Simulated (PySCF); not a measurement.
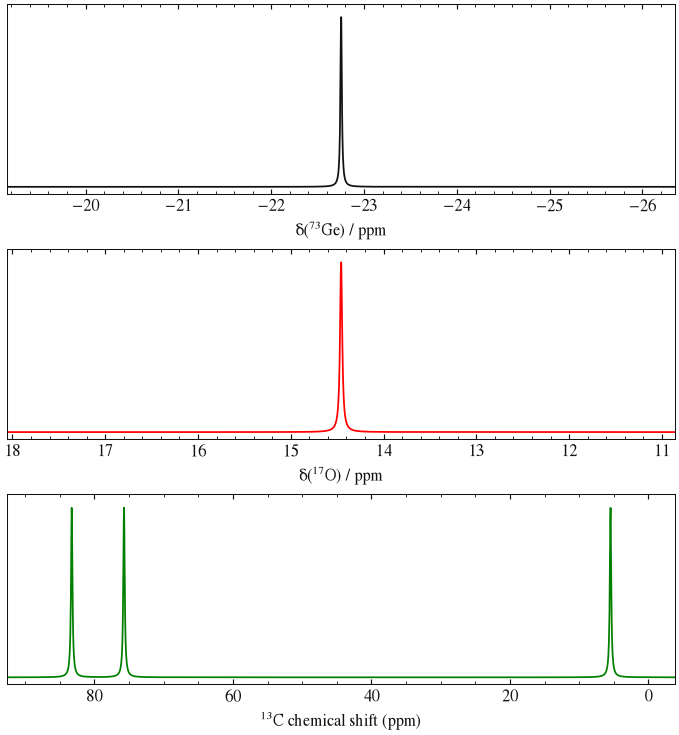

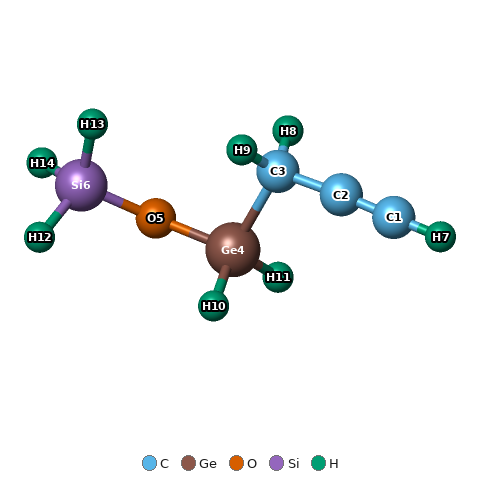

Spectrum and numbered structure of C₃H₈GeOSi, SMILES C#C[CH2][GeH2][O][SiH3], singlet. GIAO shifts, PBE0/pcSseg-1 (IEF-PCM acetone), PySCF, at a PBE0-D3(BJ)/def2-SVP geometry (no frequency check), against GeMe₄ for ⁷³Ge, H₂O for ¹⁷O and TMS for ¹³C computed at the same level (¹⁷O: a single water molecule, while the usual scale starts at liquid water and gives values some tens of ppm lower). fully decoupled, line heights follow the number of nuclei, widths are arbitrary (no quadrupolar broadening); values of one conformer, averaged over nuclei that symmetry or rotation about single bonds exchange, these motions taken as fast; other conformers aren't averaged in.

**Where does the ⁷³Ge line lie?**

At −22.8 ppm (Ge4).

**Where does the ¹⁷O line lie?**

At 14.5 ppm (O5).

**Which atoms give which ¹³C line?**

| δ (ppm) | nuclei | atoms |
| --- | --- | --- |
| 83.3 | 1 | C2 |
| 75.7 | 1 | C1 |
| 5.5 | 1 | C3 |

Known limits of this run: relativity, spin-orbit coupling included, is left out, which matters for Ge nuclei and their neighbours.

Time and hardware: the PBE0/pcSseg-1 NMR shielding run behind this (14 atoms in its input) took 62 s (wall time) on one thread (processor not recorded).
